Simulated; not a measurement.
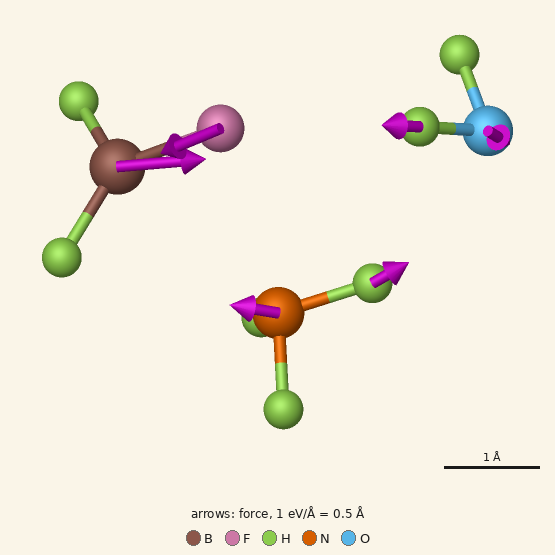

Starting geometry of BNH₇OF with the computed forces as purple arrows. Style: ball-and-stick. Shown from a free direction.

The run was meant to prepare an end point of a later path (reaction) calculation, from a guessed geometry; whether the relaxed structure still is that end point isn't judged here.

Theory: RKS PBE0/STO-3G. Settings: no spin polarisation; force threshold 0.03 eV/Å; at most 50 steps.

> Is this structure relaxed? If not, where do the atoms go?

It isn't relaxed: the largest force vector, on the B atom, is 1.94 eV/Å. The final displacements have little in common with the starting forces (cosine between the two patterns 0.25). After 12 accepted moves (13 points after the start) the energy has fallen by 69.5 kcal/mol. The largest force component goes from 1.7 to 0.013 eV/Å. The line search rejected the trial step at point 7 of the run, counted from 0. The atom that moves furthest after the best rigid fit is the B atom (0.80 Å). By element the largest moves are B 0.80 Å, H 0.68 Å, O 0.56 Å, N 0.45 Å, F 0.43 Å. Among the contacts that change: B–N 2.826 → 1.612 Å, H–O 2.259 → 1.222 Å, F–H 2.174 → 1.243 Å, H–N 1.041 → 1.234 Å. New bonds form: B–N (2.83 → 1.61 Å), H–O (2.26 → 1.22 Å). Bond angles that change, for instance: H–N–H 103.3° → 113.8°, F–B–H 118.8° → 110.0°, H–N–H 103.2° → 111.0°.

Limits of the set-up: STO-3G is a minimal basis, so the numbers are rough.

The PBE0/STO-3G relaxation behind this (11 atoms in its input) needed 47 s (wall time) on one thread of Arm Neoverse N1, with a peak memory of 0.15 GiB. The command was `dft run input.yaml --threads 1 --pin off --max-ram 2048MiB --backend cpu --events-out ev --progress --plain --runs-dir out`. The host was shared, so the time is rough. The program was a development build.
